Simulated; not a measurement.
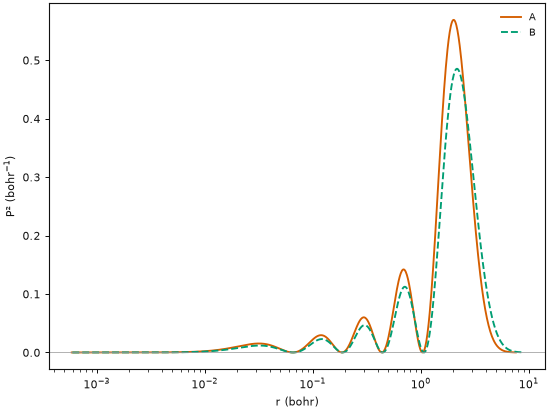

Two nuclei with the same 85 electrons, [Xe] 4f14 5d10 6s2 6p5 (high spin), were computed: At; Rn⁺. All numbers are computed, not measured: scalar-relativistic Kohn-Sham, LDA (Slater exchange, Perdew-Wang correlation), spin-polarised, spherical densities, finite nucleus (the in-house radial solver).

The plot shows P² of the 6p down orbital in both runs (large components where relativistic).

Question: Which curve belongs to which run?

Answer: A is Rn⁺ (⟨r⟩ = 2.35 bohr, eigenvalue −15.9 eV); B is At (⟨r⟩ = 2.64 bohr, eigenvalue −6.60 eV). The larger nuclear charge pulls the orbital in.

Of two timed runs behind this, the shorter took 0.36 s of wall time and the longer 0.38 s, on one thread (processor not recorded).
